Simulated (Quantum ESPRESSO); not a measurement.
# B K ELNES/XANES of YBRh3 (Pm-3m) from DFT

Aim: the near-edge shape at the B K edge of YBRh3 (Pm-3m), and what the core hole does to it.

Calculated with Quantum ESPRESSO 7.5; X-ray absorption near-edge structure, plane-wave PAW LDA, one-electron final states by a Lanczos continued fraction.

## Step 1: Set-up

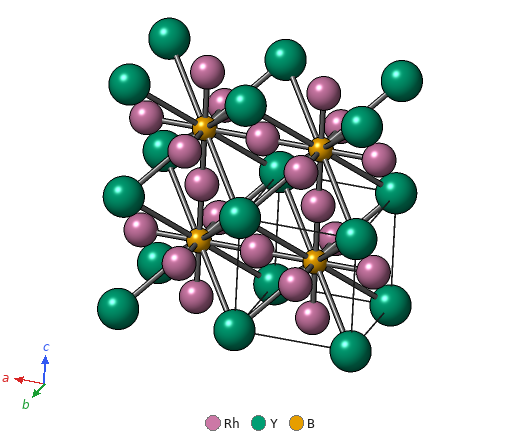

The starting structure, seen from a free direction (rhodium pink, yttrium teal, boron orange). 2×1×2 cells are drawn. Some periodic images of atoms are drawn too.

## Step 2: Ground state of the crystal

The ground state comes first: it tells whether the system has a gap, which decides how the excited electron is treated.

The PAW data sets are made with ld1.x, with reconstruction data.

The input, scf.in:

```
&control
   calculation='scf', prefix='x', pseudo_dir='../pp', outdir='tmp', tprnfor=.true.
/
&system
   ibrav=0, nat=5, ntyp=3, nbnd=40
   ecutwfc=57, ecutrho=400
   occupations='smearing', smearing='mv', degauss=0.015
/
&electrons
   conv_thr=5.0e-08, electron_maxstep=120
   mixing_beta=0.5
/
ATOMIC_SPECIES
Rh 1.0 Rh.lda-spn-kjpaw.UPF
Y 1.0 Y.lda-spn-kjpaw.UPF
B3 1.0 B.lda-n-kjpaw.UPF
CELL_PARAMETERS angstrom
  4.16410000 0.00000000 0.00000000
  0.00000000 4.16410000 0.00000000
  0.00000000 0.00000000 4.16410000
ATOMIC_POSITIONS crystal
Rh   0.50000000 0.50000000 0.00000000
Rh   0.50000000 0.00000000 0.50000000
Rh   0.00000000 0.50000000 0.50000000
Y    0.00000000 0.00000000 0.00000000
B3   0.50000000 0.50000000 0.50000000
K_POINTS automatic
7 7 7 0 0 0
```

The run is started by

```
$ OMP_NUM_THREADS=1 mpirun --oversubscribe --bind-to none -np 4 pw.x -nk 4 -in scf.in > scf.out
```

Output:

```text
     [... banner and references ...]
using ibrav=0 with symmetry is DISCOURAGED, use correct ibrav instead

     G-vector sticks info
     --------------------

     Using Slab Decomposition

     bravais-lattice index     =            0
     lattice parameter (alat)  =       7.8690  a.u.
     unit-cell volume          =     487.2592 (a.u.)^3
     number of atoms/cell      =            5
     number of atomic types    =            3
     number of electrons       =        65.00
     number of Kohn-Sham states=           40
     kinetic-energy cutoff     =      57.0000  Ry
     charge density cutoff     =     400.0000  Ry
     scf convergence threshold =      5.0E-08
     mixing beta               =       0.5000
     number of iterations used =            8  plain     mixing
     Exchange-correlation= SLA  PZ   NOGX NOGC
                           (   1   1   0   0   0   0   0)

     celldm(1)=   7.869009  celldm(2)=   0.000000  celldm(3)=   0.000000
     celldm(4)=   0.000000  celldm(5)=   0.000000  celldm(6)=   0.000000

     crystal axes: (cart. coord. in units of alat)
               a(1) = (   1.000000   0.000000   0.000000 )
               a(2) = (   0.000000   1.000000   0.000000 )
               a(3) = (   0.000000   0.000000   1.000000 )

     reciprocal axes: (cart. coord. in units 2 pi/alat)
               b(1) = (  1.000000  0.000000  0.000000 )
               b(2) = (  0.000000  1.000000  0.000000 )
               b(3) = (  0.000000  0.000000  1.000000 )

     PseudoPot. #1 for Rh:     Pseudo is Projector augmented-wave + core cor, Zval = 17.0

     ../pp/Y.lda-spn-kjpaw.UPF
     Pseudo is Projector augmented-wave + core cor, Zval = 11.0
     Shape of augmentation charge: PSQ
     Using radial grid of 1223 points,  6 beta functions with:
                l(1) =   0
                l(2) =   0
                l(3) =   1
                l(4) =   1
                l(5) =   2
                l(6) =   2
     Q(r) pseudized with 0 coefficients

     ../pp/B.lda-n-kjpaw.UPF
     Pseudo is Projector augmented-wave + core cor, Zval =  3.0
     Shape of augmentation charge: PSQ
     Using radial grid of 1059 points,  4 beta functions with:
                l(1) =   0
                l(2) =   0
                l(3) =   1
                l(4) =   1
     Q(r) pseudized with 0 coefficients

     atomic species   valence    mass     pseudopotential
     Rh               17.00     1.00000     Rh( 1.00)
     Y                11.00     1.00000     Y ( 1.00)
     B3                3.00     1.00000     B ( 1.00)

     48 Sym. Ops., with inversion, found

   Cartesian axes

     site n.     atom                  positions (alat units)
         1        Rh     tau(   1) = (   0.5000000   0.5000000   0.0000000  )
         2        Rh     tau(   2) = (   0.5000000   0.0000000   0.5000000  )
         3        Rh     tau(   3) = (   0.0000000   0.5000000   0.5000000  )
         4        Y      tau(   4) = (   0.0000000   0.0000000   0.0000000  )
         5        B3     tau(   5) = (   0.5000000   0.5000000   0.5000000  )

     number of k points=    20  Marzari-Vanderbilt smearing, width (Ry)=  0.0150
                       cart. coord. in units 2pi/alat
        k(    1) = (   0.0000000   0.0000000   0.0000000), wk =   0.0058309
        k(    2) = (   0.0000000   0.0000000   0.1428571), wk =   0.0349854
        k(    3) = (   0.0000000   0.0000000   0.2857143), wk =   0.0349854
        k(    4) = (   0.0000000   0.0000000   0.4285714), wk =   0.0349854
        k(    5) = (   0.0000000   0.1428571   0.1428571), wk =   0.0699708
[...]
k(   18) = (   0.2857143   0.2857143   0.4285714), wk =   0.1399417
        k(   19) = (   0.2857143   0.4285714   0.4285714), wk =   0.1399417
        k(   20) = (   0.4285714   0.4285714   0.4285714), wk =   0.0466472

     Dense  grid:    65795 G-vectors     FFT dimensions: (  54,  54,  54)

[...]
Threshold (ethr) on eigenvalues was too large:
     Diagonalizing with lowered threshold

     Davidson diagonalization with overlap
     ethr =  5.38E-04,  avg # of iterations =  1.6

     total energy              =   -1668.84335371 Ry
     estimated scf accuracy    <       0.33737854 Ry

     iteration #  2     ecut=    57.00 Ry     beta= 0.50
     Davidson diagonalization with overlap
     ethr =  5.19E-04,  avg # of iterations =  3.2

     total energy              =   -1668.90656555 Ry
     estimated scf accuracy    <       0.33593677 Ry

     iteration #  3     ecut=    57.00 Ry     beta= 0.50
     Davidson diagonalization with overlap
     ethr =  5.17E-04,  avg # of iterations =  2.0

     total energy              =   -1668.97148474 Ry
     estimated scf accuracy    <       0.01844535 Ry

     iteration #  4     ecut=    57.00 Ry     beta= 0.50
     Davidson diagonalization with overlap
     ethr =  2.84E-05,  avg # of iterations =  2.2

     total energy              =   -1668.97418136 Ry
     estimated scf accuracy    <       0.00129655 Ry

     iteration #  5     ecut=    57.00 Ry     beta= 0.50
     Davidson diagonalization with overlap
     ethr =  1.99E-06,  avg # of iterations =  2.6

     total energy              =   -1668.97435511 Ry
     estimated scf accuracy    <       0.00016746 Ry

     iteration #  6     ecut=    57.00 Ry     beta= 0.50
     Davidson diagonalization with overlap
     ethr =  2.58E-07,  avg # of iterations =  2.0

     total energy              =   -1668.97439266 Ry
     estimated scf accuracy    <       0.00001341 Ry

     iteration #  7     ecut=    57.00 Ry     beta= 0.50
     Davidson diagonalization with overlap
     ethr =  2.06E-08,  avg # of iterations =  2.0

     total energy              =   -1668.97439549 Ry
     estimated scf accuracy    <       0.00000040 Ry

     iteration #  8     ecut=    57.00 Ry     beta= 0.50
     Davidson diagonalization with overlap
     ethr =  6.08E-10,  avg # of iterations =  4.0

     End of self-consistent calculation

          k = 0.0000 0.0000 0.0000 (  3575 PWs)   bands (ev):

   -60.3551 -60.3185 -60.3185 -28.6368 -28.6368 -28.6368 -28.1495 -28.1495
   -28.1495 -28.1417 -28.1417 -28.1417 -23.7257  -3.8202  -3.8202  -3.8202
     7.5972  12.4111  13.2721  13.2721  13.2721  13.3583  13.3583  15.8576
    15.8576  15.8576  16.4106  16.4106  16.9680  16.9680  16.9680  17.9487
    17.9545  17.9545  17.9545  21.4458  21.4458  23.7460  23.7460  23.7460

          k = 0.0000 0.0000 0.1429 (  3555 PWs)   bands (ev):

[...]
k = 0.0000 0.0000 0.2857 (  3543 PWs)   bands (ev):

[...]
k = 0.0000 0.0000 0.4286 (  3547 PWs)   bands (ev):

[...]
k = 0.0000 0.1429 0.1429 (  3575 PWs)   bands (ev):

[...]
k = 0.2857 0.2857 0.4286 (  3531 PWs)   bands (ev):

[...]
k = 0.2857 0.4286 0.4286 (  3540 PWs)   bands (ev):

[...]
k = 0.4286 0.4286 0.4286 (  3530 PWs)   bands (ev):

[...]
10.7281  11.2924  11.2924  12.2043  13.8631  14.7729  14.7781  14.7781
    15.1873  15.1873  15.3198  16.3925  16.3925  17.3101  17.3101  17.7954
    18.5376  19.3597  19.3597  20.0268  20.0268  20.1397  23.4214  23.4214

     the Fermi energy is    17.6735 ev

!    total energy              =   -1668.97439562 Ry
     total all-electron energy =    -35491.587467 Ry
     estimated scf accuracy    <       0.00000003 Ry
     smearing contrib. (-TS)   =      -0.00108037 Ry
     internal energy E=F+TS    =   -1668.97331526 Ry

     The total energy is F=E-TS. E is the sum of the following terms:
     one-electron contribution =    -223.37482147 Ry
     hartree contribution      =     155.21453314 Ry
     xc contribution           =    -109.39331229 Ry
     ewald contribution        =    -581.36296436 Ry
     one-center paw contrib.   =    -910.05675027 Ry

     convergence has been achieved in   8 iterations

     Forces acting on atoms (cartesian axes, Ry/au):

     atom    1 type  1   force =     0.00000000    0.00000000    0.00000000
     atom    2 type  1   force =     0.00000000    0.00000000    0.00000000
     atom    3 type  1   force =     0.00000000    0.00000000    0.00000000
     atom    4 type  2   force =     0.00000000    0.00000000    0.00000000
     atom    5 type  3   force =     0.00000000    0.00000000    0.00000000

     Total force =     0.000000     Total SCF correction =     0.000000

     XML data file, charge density, pseudopotentials, collected wavefunctions

=------------------------------------------------------------------------------=
   JOB DONE.
=------------------------------------------------------------------------------=
```

Wall time 13 s (4 MPI ranks of Intel Xeon Platinum 8375C at 2.90GHz (Ice Lake), shared host); peak memory 0.16 GiB; 51 s of CPU time.

Absorbing atoms carry a label of their own (element plus a letter or digit), as the spectrum program needs them as separate species.

The mesh shows no gap, so the system is treated as a metal and the core electron is put at the Fermi level (neutral cell).

## Step 3: Spectrum without a core hole, B atom 5

This cheap baseline ignores the attraction of the hole: it shows the absorber's empty states as they are in the ground state.

The absorber has 6 Rh at 2.08 Å (octahedral, site symmetry m-3m).

The input, xspectra.in:

```
&input_xspectra
   calculation='xanes_dipole', edge='K'
   prefix='x', outdir='tmp', xiabs=3, xe0=17.6735
   xonly_plot=.false., x_save_file='xanes.sav'
   xniter=3000, xcheck_conv=20, xerror=0.005
   xcoordcrys=.false., xepsilon(1)=1, xepsilon(2)=0, xepsilon(3)=0
/
&plot
   xnepoint=413, xemin=-10, xemax=45, terminator=.true., cut_occ_states=.true.
   xgamma=0.4
/
&pseudos
   filecore='../B.wfc'
/
&cut_occ
   cut_desmooth=0.1, cut_stepl=0.05, cut_stepu=0.05, cut_ierror=1e-5
/
7 7 7 0 0 0
```

The run is started by

```
$ OMP_NUM_THREADS=1 mpirun --oversubscribe --bind-to none -np 4 xspectra.x -nk 4 -in xspectra.in > xspectra.out
```

Output:

```text
     [... banner and references ...]
Reading input_file

     calculation: xanes_dipole

     xepsilon  [cartesian coordinates]:   1.000000   0.000000   0.000000

     xonly_plot: FALSE
        => complete calculation: Lanczos + spectrum plot

     filecore (core-wavefunction file): ../B.wfc

     main plot parameters:
        cut_occ_states: TRUE
        gamma_mode:  constant
        -> using xgamma [eV]:  0.40
        xemin [eV]: -10.00
        xemax [eV]:  45.00
        xnepoint:  413
        xe0 [eV]:  17.673500 (energy zero read in input file)

[...]
Results of STEP 1 successfully written in x_save_file
     x_save_file name:
     ->  xanes.sav
     x_save_file version:  2

     ... End STEP 1 ...

     ... Begin STEP 2 ...

     The spectrum is calculated using the following parameters:
        xe0 [eV]:   17.6735
        the occupied states are elimintate from the spectrum
        xemin [eV]: -10.00
        xemax [eV]:  45.00
        xnepoint:  413
        constant broadening parameter [eV]:    0.400
        Core level energy [eV]:  -188.0
         (from electron binding energy of neutral atoms in X-ray data booklet)

     Cross-section successfully written in xanes.dat

     ... End STEP 2 ...

                                END JOB XSpectra
```

It took 75 s on 4 MPI ranks; peak memory 0.12 GiB.

The B K spectrum, B atom 5, no core hole (energy from the energy zero of the input (xe0, at the border of filled and empty states); intensity scaled to a mean of 1 over the first 20 eV; the points at xe0, where the cut of filled states can leave a spike, are interpolated):

```
E (eV)  intensity
  -2.0       0.04
  -0.5       0.09
   1.0       0.45
   2.5       0.90
   4.0       1.47
   5.5       1.04
   7.0       1.16
   8.5       1.93
  10.0       0.76
  11.5       0.60
  13.0       0.81
  14.5       1.22
  16.0       0.88
  17.5       1.00
  19.0       1.00
  20.5       0.93
  22.0       0.43
  23.5       0.51
  25.0       0.69
  26.5       0.73
  28.0       0.60
  29.5       0.76
  31.0       0.51
```

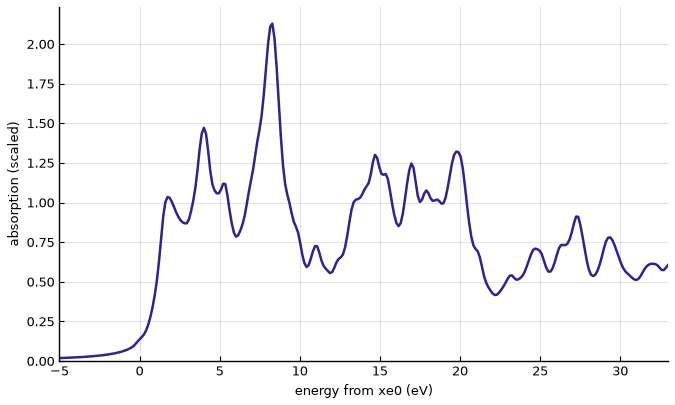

The B K edge, B atom 5, no core hole: main maxima at 4.0, 8.3 and 19.8 eV.

Main maxima below 24 eV (height): 1.7 eV (1.03), 4.0 eV (1.47), 5.2 eV (1.12), 8.3 eV (2.13), 14.7 eV (1.30), 17.0 eV (1.25) and 19.8 eV (1.32). A K edge sees empty p states on the absorber.

## Step 4: Another broadening

The final state's lifetime shortens with energy, so measured features broaden above the edge; the saved Lanczos coefficients are redrawn with a width that grows.

The input, xspectra_plot.in:

```
&input_xspectra
   calculation='xanes_dipole', edge='K'
   prefix='x', outdir='tmp', xiabs=3, xe0=17.6735
   xonly_plot=.true., x_save_file='xanes.sav'
   xniter=3000, xcheck_conv=20, xerror=0.005
   xcoordcrys=.false., xepsilon(1)=1, xepsilon(2)=0, xepsilon(3)=0
/
&plot
   xnepoint=413, xemin=-10, xemax=45, terminator=.true., cut_occ_states=.true.
   gamma_mode='variable', gamma_energy(1)=4, gamma_energy(2)=25, gamma_value(1)=0.3, gamma_value(2)=2.5
/
&pseudos
   filecore='../B.wfc'
/
&cut_occ
   cut_desmooth=0.1, cut_stepl=0.05, cut_stepu=0.05, cut_ierror=1e-5
/
7 7 7 0 0 0
```

The run is started by

```
$ OMP_NUM_THREADS=1 xspectra.x -in xspectra_plot.in > xspectra_plot.out
```

Output:

```text
     [... banner and references ...]
Reading input_file
     -------------------------------------------------------------------------

     calculation: xanes_dipole

     xonly_plot: TRUE
        => only the spectrum plot

     main plot parameters:
        cut_occ_states: TRUE
        gamma_mode:  variable
        -> first, constant up to point ( 4.00, 0.30) [eV]
        -> then, linear up to point (25.00, 2.50) [eV]
        -> finally, constant up to xemax
        xemin [eV]: -10.00
        xemax [eV]:  45.00
        xnepoint:  413
[...]
xemin [eV]: -10.00
        xemax [eV]:  45.00
        xnepoint:  413
        energy-dependent broadening parameter:
         -> first, constant up to point ( 4.00, 0.30) [eV]
         -> then, linear up to point (25.00, 2.50) [eV]
         -> finally, constant up to xemax
        Core level energy [eV]:  -188.0
         (from electron binding energy of neutral atoms in X-ray data booklet)

     Cross-section successfully written in xanes.dat

     -------------------------------------------------------------------------
                                END JOB XSpectra
     -------------------------------------------------------------------------
[key lines of the parts left out:]
Fermi level [eV]:  17.9565
```

Elapsed: 4.3 s, on 1 MPI rank; peak memory 0.06 GiB.

With a Lorentzian half width 0.3 eV up to 4 eV, rising linearly to 2.5 eV at 25 eV, the maxima are 1.7 eV (1.17), 4.0 eV (1.68), 5.2 eV (1.15), 8.2 eV (1.72) and 14.8 eV (1.05).

## Step 5: Reference energy of the supercell

The photon energy needs a difference of total energies, so the cell and mesh of the coming hole run are first run without a hole.

The input, scf.in:

```
&control
   calculation='scf', prefix='x', pseudo_dir='../pp', outdir='tmp', tprnfor=.true.
/
&system
   ibrav=0, nat=10, ntyp=3, nbnd=80
   ecutwfc=57, ecutrho=400
   occupations='smearing', smearing='mv', degauss=0.015
/
&electrons
   conv_thr=1.0e-07, electron_maxstep=120
   mixing_beta=0.5
/
ATOMIC_SPECIES
Rh 1.0 Rh.lda-spn-kjpaw.UPF
Y 1.0 Y.lda-spn-kjpaw.UPF
B 1.0 B.lda-n-kjpaw.UPF
CELL_PARAMETERS angstrom
  4.16410000 0.00000000 4.16410000
  0.00000000 4.16410000 4.16410000
  -4.16410000 0.00000000 4.16410000
ATOMIC_POSITIONS crystal
Rh   0.00000000 0.50000000 0.50000000
Rh   0.50000000 0.50000000 0.00000000
Rh   0.50000000 0.00000000 0.00000000
Rh   0.00000000 0.00000000 0.50000000
Rh   0.00000000 0.50000000 0.00000000
Rh   0.50000000 0.50000000 0.50000000
Y    0.00000000 0.00000000 0.00000000
Y    0.50000000 0.00000000 0.50000000
B    0.25000000 0.50000000 0.75000000
B    0.75000000 0.50000000 0.25000000
K_POINTS automatic
6 6 6 0 0 0
```

The run is started by

```
$ OMP_NUM_THREADS=1 mpirun --oversubscribe --bind-to none -np 4 pw.x -nk 4 -in scf.in > scf.out
```

Output:

```text
     [... banner and references ...]
[banner, memory and clock lines left out]
Found identity + ( -0.5000  0.0000  0.5000) symmetry
     This is a supercell, fractional translations are disabled
     using ibrav=0 with symmetry is DISCOURAGED, use correct ibrav instead

     G-vector sticks info

     bravais-lattice index     =            0
     lattice parameter (alat)  =      11.1285  a.u.
     unit-cell volume          =     974.5184 (a.u.)^3
[...]
atom    1 type  1   force =     0.00000000    0.00000000    0.00000000
     atom    2 type  1   force =     0.00000000    0.00000000   -0.00000000
     atom    3 type  1   force =     0.00000000    0.00000000    0.00000000
[...]
atom    9 type  3   force =    -0.00000000   -0.00000000    0.00000000
     atom   10 type  3   force =    -0.00000000    0.00000000    0.00000000

     Total force =     0.000000     Total SCF correction =     0.000000

     XML data file, charge density, pseudopotentials, collected wavefunctions
[key lines of the parts left out:]
!    total energy              =   -3337.94803223 Ry
the Fermi energy is    17.6335 ev
convergence has been achieved in   9 iterations
```

It took 41 s on 4 MPI ranks; peak memory 0.29 GiB.

Reference energy: -965775.285 eV with the cores included.

(Continued in part 2 of 3.)

[Banner, clock and machine lines of the logs are left out without a mark of their own.]

[Logs are printed without paths, hosts, clocks, repeated set-up lines and the standing remarks that a program may print on its own settings, such as how far it seeks lower states.]

[Hosts, paths, dates, database ids (printed as entryN), source tags and the programs' standing remarks are cut or masked in the printed files.]

[Lists of maxima count a maximum above −3 eV only where it reaches 4 % of the highest in the window and stands out from its surroundings by 2 % of it (1.5 % where it reaches 55 %); shoulders and weaker maxima are passed over, and of the rest the first, up to two pre-edge ones and the few strongest are named.]
